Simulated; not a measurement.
**V2NF2 MXene monolayer in a perpendicular field**

Wanted: the out-of-plane response of the V2NF2 MXene monolayer. A positive field points along +c.

Main program and level: unnamed code; plane-wave DFT, PBE+U-D3(BJ), built-in PAW (set soft_1); PAW set soft_1, in the first sound run; inputs show where later runs differ.

In doubt: warnings of the run leave room for a lower electronic state, so energies may not be the lowest and differences between runs may mislead.

### Step 1. Set-up

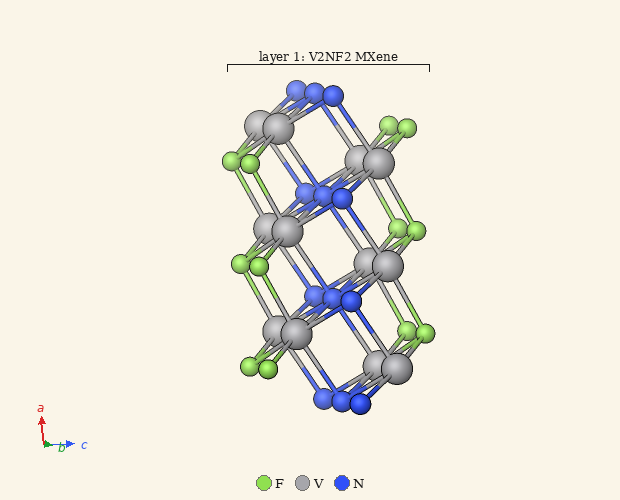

The cell as given, from the side, with the c axis across the page (fluorine green, vanadium grey, nitrogen blue). 3×2×1 cells are drawn. Some periodic images of atoms are drawn too.

The cell holds 5 atoms: 2 F, 2 V and 1 N. Its edges and angles: a = 2.941 Å, b = 2.941 Å, c = 39.427 Å, α = 90.0°, β = 90.0°, γ = 120.0°. Vacuum lies along c.

Coordinates:

```cif
data_structure
_symmetry_space_group_name_H-M 'P 1'
_symmetry_Int_Tables_number 1
_cell_length_a 2.9407
_cell_length_b 2.9407
_cell_length_c 39.4267
_cell_angle_alpha 90.000
_cell_angle_beta 90.000
_cell_angle_gamma 120.000
_cell_volume 295.26
loop_
_atom_site_label
_atom_site_type_symbol
_atom_site_fract_x
_atom_site_fract_y
_atom_site_fract_z
_atom_site_occupancy
F1 F 0.33333 0.66667 0.44640 1
V2 V 0.66667 0.33333 0.47057 1
N3 N 0.00000 0.00000 0.50000 1
V4 V 0.33333 0.66667 0.52943 1
F5 F 0.66667 0.33333 0.55360 1
```

### Step 2. Relaxation

The starting cell is a guess, so the in-plane lattice and the atoms are relaxed first, with the slab cut off from its images along the normal.

input.yaml

```yaml
crystal:
  lattice:
    - [2.940652, 0.0, 0.0]
    - [-1.470326, 2.5466793357, 0.0]
    - [0.0, 0.0, 39.4267338156]
  atoms:
    - { symbol: F, position: [0.3333333333, 0.6666666667, 0.4463976165] }
    - { symbol: V, position: [0.6666666667, 0.3333333333, 0.4705706554], spin: 2.0 }
    - { symbol: "N", position: [0.0, 0.0, 0.5] }
    - { symbol: V, position: [0.3333333333, 0.6666666667, 0.5294293446], spin: 2.0 }
    - { symbol: F, position: [0.6666666667, 0.3333333333, 0.5536023835] }
  periodic: [true, true, false]
magnetization:
  spin_polarized: true
kpoints:
  mp_grid: { grid: [12, 12, 1] }
hamiltonian:
  xc: pbe
  dispersion: d3bj
  hubbard: { sites: [{ species: V, l: d, u_eff: 2.0 }] }
  pseudopotentials: { kind: paw, paw: { folder: soft_1 } }
scf:
  occupations: { method: fermi_dirac, width: 0.05 }
  convergence: { dr2_threshold: 1.0e-09 }
relax:
  f_tol: 0.004
  max_steps: 90
  cell: {}
output:
  write_potential: true
  write_density: true
  volumetric_format: npy
```

Command:

```bash
> dft run input.yaml --threads 4 --pin off --max-ram 6144MiB --backend cpu --events-out ev --progress --plain --runs-dir out
```

Numbers of over 12 decimals in the logs are rounded to 6 here.

Output:

```text
Warning: relax.cell: scf.convergence.dr2_threshold = 1e-9 eV is looser than the 2.47035628088e-10 eV advised for a relaxation that steers and ends on the stress (1e-10 eV for each atom of the cell: 5, times the square of relax.cell.stress_2d_tol = 0.05 N/m over 14.2 Å (the atoms' height at the walk's start and 5 Å past either face), 3.515e-2 GPa, over a crystal's default 0.05). What an SCF threshold leaves in a stress goes as its square root, and in the free energy as the threshold itself, and one threshold admits the most on a small cell: [figures from the program's tests cut] Set scf.convergence.dr2_threshold to 2.47035628088e-10 eV or tighter. [rest of the remark cut]
F: projections on atomic orbitals take those of the free atom [He] 2s2 2p5, of charge +0.00 (hamiltonian.pseudopotentials.projection_atoms); the dataset's partial waves leave at most 1.6e-8 of an orbital's norm unspanned inside its sphere
V: projections on atomic orbitals take those of the free atom [Ne] 3s2 3p6 3d3 4s2, of charge +0.00 (hamiltonian.pseudopotentials.projection_atoms); the dataset's partial waves leave at most 5.8e-7 of an orbital's norm unspanned inside its sphere
N: projections on atomic orbitals take those of the free atom [He] 2s2 2p3, of charge +0.00 (hamiltonian.pseudopotentials.projection_atoms); the dataset's partial waves leave at most 9.7e-9 of an orbital's norm unspanned inside its sphere
Engine: dft, aarch64-unknown-linux-gnu
Pseudopotentials: kind: paw
Pseudopotential: F, paw, valence charge 7, recommended cutoff 420 eV (normal), soft_1/F.paw
Pseudopotential: V, paw, valence charge 13, recommended cutoff 420 eV (normal), soft_1/V.paw
Pseudopotential: N, paw, valence charge 5, recommended cutoff 420 eV (normal), soft_1/N.paw
Functional definition: PBE
  parameter kappa = 0.804
  parameter beta = 0.066725
  exchange = pbe_x(kappa = kappa, mu = beta*pi^2/3)
  correlation = pbe_c(beta = beta)
Crystal: 5 atoms, lattice volume = 295.263 Å³
Basis set: ecut = 420 eV, 5687 PW (Γ), exchange–correlation on 40×40×540 points (8 copies of the dense FFT grid, shifted against one another)
Bands: 30, of which v1, the nominal top of the filled ones, is band 23 counted from 1 (22 counted from 0)
Symmetry: 12 space group operations
Space group: P-3m1 (ITA 164), of the structure as read, at distance tolerance 6.7e-5 Å
Magnetic group: BNS 164.85 (UNI 1315), of the structure as read, at distance tolerance 6.7e-5 Å
k-points: 19 of 144
Non-local potential: F, projectors of the file, l = 0: 2, l = 1: 2, l = 2: 1
Non-local potential: V, projectors of the file, l = 0: 3, l = 1: 2, l = 2: 3, l = 3: 1
Non-local potential: N, projectors of the file, l = 0: 2, l = 1: 2, l = 2: 1
PAW form: soft (Blöchl's): semilocal exchange-correlation on the pseudo side does not see the compensation charge
PAW one-centre angular grid: F, 110 points (default); XC on 64 Gauss nodes
PAW one-centre angular grid: V, 590 points (default); XC on 64 Gauss nodes
PAW one-centre angular grid: N, 110 points (default); XC on 64 Gauss nodes
Initial density: superposition of atomic densities (neutral atoms: chi_scale 0, normalization atom)
Starting moments: Σ|m| = 4 μB on 2 of 5 sites
Initial wavefunctions: pseudopotential atomic-orbital guess
Functional: x = pbe(κ = 0.804, μ = 0.219515), c = pbe(β = 0.066725)
SCF iter   1: F=—  HF=-7827.946025 eV  |F-HF|=—  |Δ(HF+E_count)|=         —  Δρ=3.33e-2 (↑3.33e-2 ↓2.97e-2)  dr2=1.51e1  dr2_m=1.80e-1  M=3.596 μB ∫|m|=3.660 μB  β_m=0.30  ethr=3.10e-3  ⟨swp⟩=18.9  Hψ=9307  notcnv=0
preconditioner: auto → none  [metal: Δε(μ)=0.029 eV  Ē_g=10.308 eV  σ=0.050 eV  W_gap=0.14  n_scr=24 (ndim 8)  ℏωp=10.8 eV  f_vac=0.809  D(μ)=3.10/eV (n_scr^D=16)  sad-step TF]
SCF iter   2: F=—  HF=-7825.705272 eV  |F-HF|=—  |Δ(HF+E_count)|=    2.24e0  Δρ=1.65e-2 (↑1.65e-2 ↓1.22e-2)  dr2=3.89e0  dr2_m=1.80e-1  M=4.061 μB ∫|m|=4.136 μB  β_m=1.00  ethr=3.10e-3  ⟨swp⟩=4.6  Hψ=3159  notcnv=0  defer=41
SCF iter   3: F=—  HF=-7825.140975 eV  |F-HF|=—  |Δ(HF+E_count)|=   5.64e-1  Δρ=1.21e-2 (↑1.21e-2 ↓6.90e-3)  dr2=5.37e-1  dr2_m=7.71e-2  M=4.466 μB ∫|m|=4.606 μB  β_m=1.00  ethr=3.10e-3  ⟨swp⟩=4.0  Hψ=2741  notcnv=0  defer=33
SCF iter   4: F=—  HF=-7825.277781 eV  |F-HF|=—  |Δ(HF+E_count)|=   1.37e-1  Δρ=5.74e-3 (↑5.74e-3 ↓4.12e-3)  dr2=1.35e-1  dr2_m=1.73e-2  M=4.701 μB ∫|m|=4.819 μB  β_m=1.00  ethr=1.19e-3  ⟨swp⟩=4.2  Hψ=2828  notcnv=0  defer=32
SCF iter   5: F=—  HF=-7825.425033 eV  |F-HF|=—  |Δ(HF+E_count)|=   1.47e-1  Δρ=3.59e-3 (↑3.59e-3 ↓2.63e-3)  dr2=2.48e-2  dr2_m=1.21e-2  M=4.896 μB ∫|m|=5.022 μB  β_m=0.30  ethr=2.99e-4  ⟨swp⟩=4.7  Hψ=2709  notcnv=0  defer=31
Mixer restart at iter 5: flushing history
spin-set hold released at iteration 5 (site moments contracting): the magnetisation degrees of freedom join the quasi-Newton model from the next iteration; the mixer history was flushed
SCF iter   6: F=—  HF=-7825.532671 eV  |F-HF|=—  |Δ(HF+E_count)|=   1.08e-1  Δρ=3.32e-3 (↑3.32e-3 ↓2.31e-3)  dr2=1.27e-2  dr2_m=1.46e-2  M=4.972 μB ∫|m|=5.100 μB  β_m=0.60  ethr=5.51e-5  ⟨swp⟩=2.9  Hψ=2214  notcnv=0  defer=31
SCF iter   7: F=—  HF=-7825.671164 eV  |F-HF|=—  |Δ(HF+E_count)|=   1.38e-1  Δρ=1.58e-3 (↑1.58e-3 ↓9.18e-4)  dr2=1.78e-2  dr2_m=2.20e-3  M=5.000 μB ∫|m|=5.171 μB  β_m=0.53  ethr=2.83e-5  ⟨swp⟩=3.6  Hψ=2781  notcnv=0  defer=39
SCF iter   8: F=—  HF=-7825.668923 eV  |F-HF|=—  |Δ(HF+E_count)|=         —  Δρ=8.80e-4 (↑8.80e-4 ↓6.72e-4)  dr2=6.15e-3  dr2_m=6.99e-4  M=5.000 μB ∫|m|=5.159 μB  β_m=0.53  ethr=2.83e-5  ⟨swp⟩=3.1  Hψ=2425  notcnv=0  defer=40
Mixer restart at iter 8: flushing history
SCF iter   9: F=—  HF=-7825.670828 eV  |F-HF|=—  |Δ(HF+E_count)|=   1.91e-3  Δρ=1.04e-3 (↑1.04e-3 ↓7.37e-4)  dr2=1.27e-2  dr2_m=1.47e-4  M=5.000 μB ∫|m|=5.172 μB  β_m=0.36  ethr=1.37e-5  ⟨swp⟩=3.5  Hψ=2857  notcnv=0  defer=42
SCF iter  10: F=—  HF=-7825.668306 eV  |F-HF|=—  |Δ(HF+E_count)|=   2.52e-3  Δρ=2.39e-4 (↑2.39e-4 ↓2.12e-4)  dr2=2.11e-5  dr2_m=1.29e-4  M=5.000 μB ∫|m|=5.165 μB  β_m=0.57  ethr=1.37e-5  ⟨swp⟩=2.6  Hψ=1904  notcnv=0  defer=42
SCF iter  11: F=—  HF=-7825.668485 eV  |F-HF|=—  |Δ(HF+E_count)|=   1.79e-4  Δρ=6.96e-5 (↑6.96e-5 ↓5.79e-5)  dr2=2.69e-5  dr2_m=2.37e-6  M=5.000 μB ∫|m|=5.165 μB  β_m=0.50  ethr=4.68e-8  ⟨swp⟩=4.1  Hψ=2960  notcnv=0  defer=42
SCF iter  12: F=—  HF=-7825.668482 eV  |F-HF|=—  |Δ(HF+E_count)|=   2.27e-6  Δρ=4.09e-5 (↑4.09e-5 ↓1.75e-5)  dr2=3.79e-6  dr2_m=1.15e-6  M=5.000 μB ∫|m|=5.165 μB  β_m=0.61  ethr=4.68e-8  ⟨swp⟩=2.6  Hψ=1847  notcnv=0  defer=42
[...]
SCF iter  15: F=—  HF=-7826.786076 eV  |F-HF|=—  |Δ(HF+E_count)|=   2.38e-8  Δρ=1.07e-6 (↑1.07e-6 ↓3.86e-7)  dr2=1.51e-9  dr2_m=1.05e-9  M=5.000 μB ∫|m|=5.351 μB  β_m=0.93  ethr=2.23e-11  ⟨swp⟩=3.1  Hψ=2359  notcnv=0  defer=26
iter 16 met the thresholds in force, and the SCF goes on: an eigenvalue changes by 0.06 meV, over its tolerance of 0.05 meV (output.eigenvalues, Limitations)
SCF iter  16: F=-7826.786076 eV  HF=-7826.786076 eV  |F-HF|=7.19e-11  |Δ(HF+E_count)|=   6.95e-9  Δρ=3.23e-7 (↑3.23e-7 ↓2.21e-7)  dr2=4.51e-10  dr2_m=8.15e-11  M=5.000 μB ∫|m|=5.351 μB  β_m=0.91  ethr=2.22e-12  ⟨swp⟩=3.8  Hψ=2710  notcnv=0
iter 17 met the thresholds in force, and the SCF goes on: an eigenvalue changes by 0.07 meV, over its tolerance of 0.05 meV (output.eigenvalues, Limitations)
SCF iter  17: F=-7826.786076 eV  HF=-7826.786076 eV  |F-HF|=5.07e-10  |Δ(HF+E_count)|=  3.18e-10  Δρ=2.32e-7 (↑2.02e-7 ↓2.32e-7)  dr2=4.83e-10  dr2_m=7.34e-12  M=5.000 μB ∫|m|=5.351 μB  β_m=1.00  ethr=1.00e-12  ⟨swp⟩=1.8  Hψ=3860  notcnv=0
Mixer restart at iter 17: flushing history
SCF iter  18: F=-7826.786076 eV  HF=-7826.786076 eV  |F-HF|=3.29e-9  |Δ(HF+E_count)|=  9.05e-10  Δρ=5.87e-7 (↑5.87e-7 ↓5.14e-7)  dr2=3.48e-9  dr2_m=1.51e-11  M=5.000 μB ∫|m|=5.351 μB  β_m=1.00  ethr=1.00e-12  ⟨swp⟩=3.4  Hψ=2587  notcnv=0  defer=26  κ⁻¹=1.0e0(r=1)
SCF iter  19: F=-7826.786076 eV  HF=-7826.786076 eV  |F-HF|=5.37e-11  |Δ(HF+E_count)|=   1.00e-9  Δρ=3.95e-8 (↑3.95e-8 ↓2.97e-8)  dr2=1.19e-11  dr2_m=8.53e-13  M=5.000 μB ∫|m|=5.351 μB  ethr=1.00e-12  ⟨swp⟩=1.3  Hψ=3965  notcnv=0
SCF 1 converged in 19 iterations: F = -7826.786076 eV  dr2 = 1.19e-11
Symmetry: 2 space group operations
k-points: 43 of 144 (time reversal used)
Initial density: read from a saved state, or passed on in memory by an earlier SCF of this step, an earlier step, the calling program or the single point that the run made first
Initial wavefunctions: those read from a saved state, or passed on in memory by an earlier step or the calling program
iter 1 solved again at ethr=1.00e-12 eV; its pass at ethr=2.22e-6 eV (dr2=1.21e-11 eV) is discarded
SCF iter   1: F=—  HF=-7826.786076 eV  |F-HF|=—  |Δ(HF+E_count)|=         —  Δρ=3.93e-8 (↑3.93e-8 ↓3.02e-8)  dr2=1.22e-11  dr2_m=8.85e-13  M=5.000 μB ∫|m|=5.351 μB  ethr=1.00e-12  ⟨swp⟩=1.7  Hψ=17251  notcnv=0
preconditioner: auto → Resta (q_TF=auto, 1.950 Å⁻¹)  ε∞=1.9  [insulator: Δε(μ)=0.199 eV  Ē_g=11.371 eV  σ=0.050 eV  W_gap=0.76  n_scr=24 (ndim 8)  ℏωp=10.9 eV  f_vac=0.821  D(μ)=1.19/eV (n_scr^D=10)  ε∞_Penn≈1.9  vacuum switching on, ρ_ref=9.4e-3 e/Å³]
spin=Collinear: Resta preconditioning applied to the charge; magnetization (m = ρ↑ − ρ↓) channel mixes plain (no charge-response kernel on spin).
SCF iter   2: F=—  HF=-7826.785940 eV  |F-HF|=—  |Δ(HF+E_count)|=   1.37e-4  Δρ=1.90e-4 (↑1.90e-4 ↓1.29e-4)  dr2=2.14e-4  dr2_m=5.60e-6  M=5.000 μB ∫|m|=5.347 μB  ethr=2.22e-6  ⟨swp⟩=1.5  Hψ=11810  notcnv=0
SCF iter   3: F=—  HF=-7826.785950 eV  |F-HF|=—  |Δ(HF+E_count)|=   1.00e-5  Δρ=3.71e-5 (↑3.71e-5 ↓2.42e-5)  dr2=1.06e-5  dr2_m=8.46e-7  M=5.000 μB ∫|m|=5.348 μB  ethr=6.50e-7  ⟨swp⟩=1.1  Hψ=7493  notcnv=0
SCF iter   4: F=—  HF=-7826.786075 eV  |F-HF|=—  |Δ(HF+E_count)|=   1.25e-4  Δρ=6.55e-6 (↑6.55e-6 ↓3.52e-6)  dr2=1.76e-7  dr2_m=2.73e-8  M=5.000 μB ∫|m|=5.351 μB  ethr=3.44e-8  ⟨swp⟩=1.2  Hψ=5581  notcnv=0
SCF iter   5: F=—  HF=-7826.786076 eV  |F-HF|=—  |Δ(HF+E_count)|=   1.36e-6  Δρ=7.81e-7 (↑7.81e-7 ↓6.34e-7)  dr2=5.33e-9  dr2_m=4.36e-10  M=5.000 μB ∫|m|=5.351 μB  ethr=7.17e-10  ⟨swp⟩=1.6  Hψ=8119  notcnv=0
SCF iter   6: F=-7826.786076 eV  HF=-7826.786076 eV  |F-HF|=1.56e-10  |Δ(HF+E_count)|=   4.69e-9  Δρ=1.15e-7 (↑1.15e-7 ↓8.60e-8)  dr2=1.47e-10  dr2_m=9.53e-12  M=5.000 μB ∫|m|=5.351 μB  ethr=2.22e-12  ⟨swp⟩=1.5  Hψ=9256  notcnv=0
a single-point calculation of the run's input, under the relaxation's own `scf.mixing.negative_modes` where the relaxation goes by `scf.lower_state_search: light` itself or types `scf.max_iter`, was made at the relaxed geometry, from the atoms, in 25 SCF iterations in all. It converged +0.0 meV from the relaxation's final energy, with moments (0.03, 2.00, -0.16, 2.00, 0.03 Bohr magnetons, atom by atom), which does not count as lower, and the relaxation's result stands. No further magnetic order was relaxed to its end, and one can end lower (see `relax.adjacent_minimum`). Of at least 1 other set(s) of starting moments it isn't known whether they lead lower.
SCF converged after 7 iterations
an eigenvalue changed by more than its tolerance at an iteration that met the thresholds in force, so the SCF went on 1 time: the last check found none over its tolerance
Magnetization: 5.0000 μB (25.0000 up, 20.0000 down)
Absolute magnetization: 5.3499 μB (∫|ρ↑−ρ↓|, with the PAW one-centre terms)
Spin contamination: 0.0731 ħ² per cell (⟨S²⟩ above its minimum at these occupations)
Per-site moments (μB) at R_I (Å): [(0.025701, 0.875773), (2.000009, 0.875773), (-0.163328, 0.879282), (2.000009, 0.875773), (0.025701, 0.875773)]
Free energy (F): -7826.786076 eV
Harris-Foulkes:  -7826.786076 eV  (|F-HF|=2.09e-9)
Internal energy: -7826.772869 eV  (E = F + TS)
E sigma→0 (E₀):  -7826.779473 eV
Entropy (-TS):   -0.013207 eV (-2.641 meV/atom)
Fermi energy:    -4.803238 eV
--- Per-component energies (eV) ---
  E_band       = -1166.674318
  E_kinetic    = 1115.210578
  E_local      = -175934.034317  (includes V_loc(G=0)·N_el)
  E_nonlocal   = 379.703613
  E_hartree    = 87216.509368
  E_xc         = -441.317796
  E_vxc        = -560.760663  (∫ρ·V_xc dr)
  E_hubbard    = 2.137797  (on-site DFT+U / exact-exchange correction)
  E_vhub       = -2.776715  (the Hubbard potential's part of the band-sum identity)
  E_paw        = -2794.019960  (= ΣΔE_a)
  E_vpaw       = -597.040206  (= ΣTr[D̂ρ^β])
  E_aug_tail   = 0.004056  (compensation charges beyond the density's cutoff)
  E_ewald      = 82629.971151
  E_disp       = -0.937359  (pairwise vdW)
  E_smearing   = -0.013207  (= −TS)
  E_closure    = -0.000000  (closes the sum)
  Σ components = -7826.786076   (vs F -7826.786076, Δ=0.00e0)
--- Forces (eV/Å), atoms counted from 1 ---
  atom   1  F      0.00000000     0.00000000     0.00064284
  atom   2  V     -0.00000000    -0.00000000     0.00041295
  atom   3  N      0.00000000     0.00000000     0.00000000
  atom   4  V      0.00000000     0.00000000    -0.00041295
  atom   5  F      0.00000000    -0.00000000    -0.00064284
  max |Σ_I F_I| component: 1.05e-30 eV/Å
--- 2D stress c σ (N/m, compression-positive) ---
        0.004321      -0.000000      -0.000000
       -0.000000       0.004321       0.000000
       -0.000000       0.000000       0.000000
  P = ½ c Tr σ = 0.0043 N/m
--- Band table (eV; the first three rows and the last of 38) ---
  k-point 0 ↑: bands = [... 19 lower, -8.3917, -6.8118, -6.8118, -6.1677, -5.2658, -5.2658, -4.6954, -3.2324, ... 3 higher]
  k-point 1 ↑: bands = [... 19 lower, -8.4984, -6.8173, -6.6944, -6.0858, -5.2560, -5.2268, -4.6420, -3.2739, ... 3 higher]
  k-point 2 ↑: bands = [... 19 lower, -8.7137, -6.9644, -6.4281, -5.8707, -5.2233, -5.1352, -4.5724, -3.2230, ... 3 higher]
  k-point 18 ↓: bands = [... 19 lower, -8.7249, -2.2227, -2.1979, -2.1979, -1.0869, -1.0869, -0.8976, -0.6636, ... 3 higher]
  the weakly bound empty levels are not read free of the cell's end (hubbard_term)
--- Relaxed structure (9 steps of the walk, 9 accepted, 2 SCFs on fresh bases) ---
  F+E_penalty+E_count = -7826.78607650 eV   max|allowed force component| = 6.428e-4 eV/Å   (the final SCF, on the basis selected at the relaxed cell)
  cell:  # Å, volume = 338.0102 Å³
    - [3.146329, 0, 0]
    - [-1.573165, 2.724801, 0]
    - [0, 0, 39.4267338156]
  atoms:
    - { symbol: F, position: [0.333333, 0.666667, 0.443839] }
    - { symbol: V, position: [0.666667, 0.333333, 0.471712] }
    - { symbol: N, position: [0, 0, 0.500000] }
    - { symbol: V, position: [0.333333, 0.666667, 0.528288] }
    - { symbol: F, position: [0.666667, 0.333333, 0.556161] }
```

Elapsed: 3.9 min, on 4 threads of Arm Neoverse V1, shared host; peak memory 2.3 GiB.

Relaxation path:

```csv
step,energy less that of the first step (eV),largest force component (eV/Å),volume (Å³)
1,0.0000,3.0189,295.26
2,-0.7819,1.4976,309.36
3,-0.9728,0.9395,319.13
4,-1.0551,0.1248,327.54
5,-1.0612,0.0113,334.11
6,-1.0616,0.0042,333.47
7,-1.0616,0.0003,333.54
8*,-1.1135,0.0056,333.54
9,-1.1154,0.0092,337.33
10,-1.1151,0.0004,338.01
11*,-1.1176,0.0006,338.01
11*,-1.1176,0.0006,338.01
```

Relaxation steps marked * repeat the geometry before them on a plane-wave basis chosen anew for their cell, so energy and pressure can jump there.

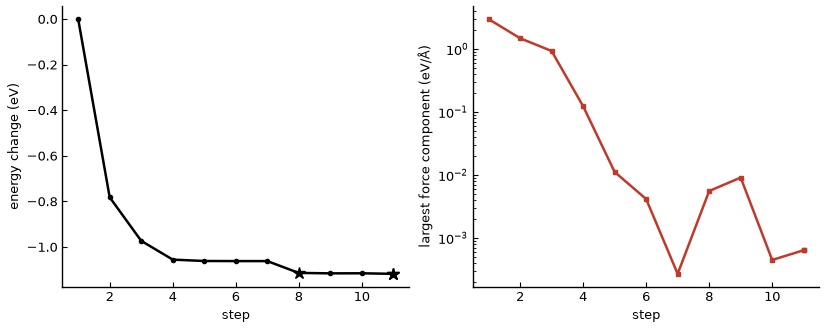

Energy and largest force along the relaxation. Stars mark steps on a basis chosen anew.

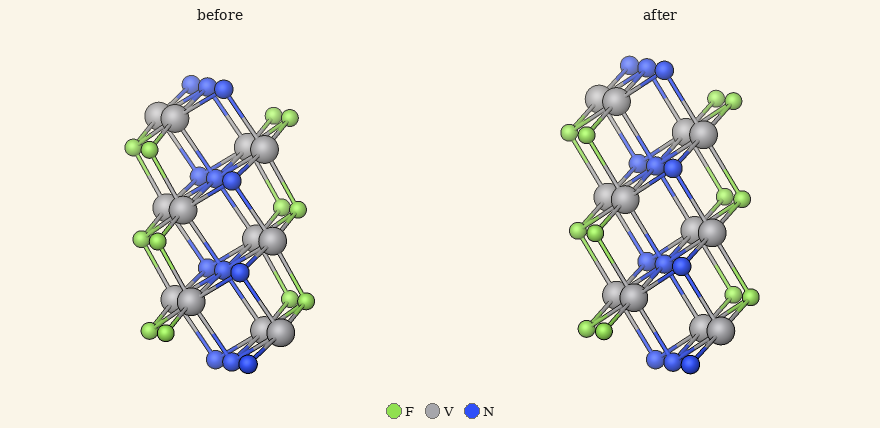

The structure before and after the relaxation, drawn at the same scale.

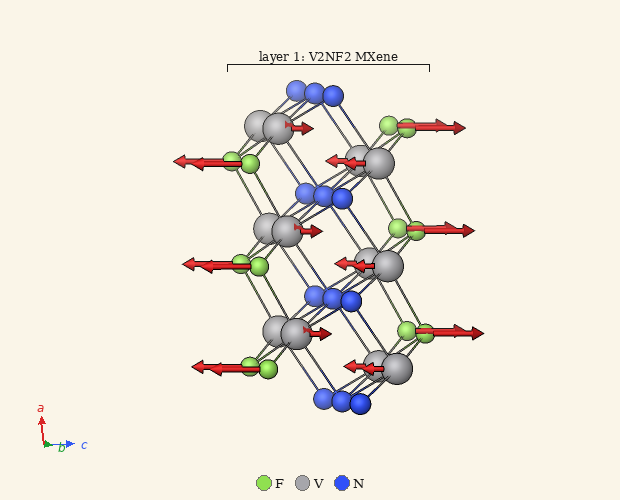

Displacements in the relaxation, exaggerated, measured against the changing cell; the longest in the cell stands for 0.10 Å. 3×2×1 cells are drawn. Some periodic images of atoms are drawn too.

```csv
cell as run,before,after,change
a (Å),2.941,3.146,+7.0 %
b (Å),2.941,3.146,+7.0 %
```

The atoms that moved most (Å, along periodic axes as changes of fractional coordinates times the final cell, across vacuum about the mean position):

```csv
atom,dx,dy,dz,length
F1,0.000,0.000,-0.101,0.101
F5,0.000,0.000,0.101,0.101
V4,0.000,0.000,-0.045,0.045
V2,0.000,0.000,0.045,0.045
```

The relaxed structure:

```cif
data_structure
_symmetry_space_group_name_H-M 'P 1'
_symmetry_Int_Tables_number 1
_cell_length_a 3.1463
_cell_length_b 3.1463
_cell_length_c 39.4267
_cell_angle_alpha 90.000
_cell_angle_beta 90.000
_cell_angle_gamma 120.000
_cell_volume 338.01
loop_
_atom_site_label
_atom_site_type_symbol
_atom_site_fract_x
_atom_site_fract_y
_atom_site_fract_z
_atom_site_occupancy
F1 F 0.33333 0.66667 0.44384 1
V2 V 0.66667 0.33333 0.47171 1
N3 N 0.00000 0.00000 0.50000 1
V4 V 0.33333 0.66667 0.52829 1
F5 F 0.66667 0.33333 0.55616 1
```

This step gave:

| Property | Result |
| --- | --- |
| energy at zero smearing | -7826.7795 eV |
| total moment | 5.000 μB |
| site moments | 0.02570, 2.000, -0.1633, 2.000, 0.02570 μB |

(Continued in part 2 of 3.)

[Logs are printed without paths, hosts, clocks, repeated set-up lines and the standing remarks that a program may print on its own settings, such as how far it seeks lower states.]

[Hosts, paths, dates, database ids (printed as entryN), source tags and the programs' standing remarks are cut or masked in the printed files.]

[Maps of the electrostatic potential energy from the program leave out the sawtooth potential of an applied field or a dipole correction, so their vacuum need not be flat; planar profiles and work functions include it.]
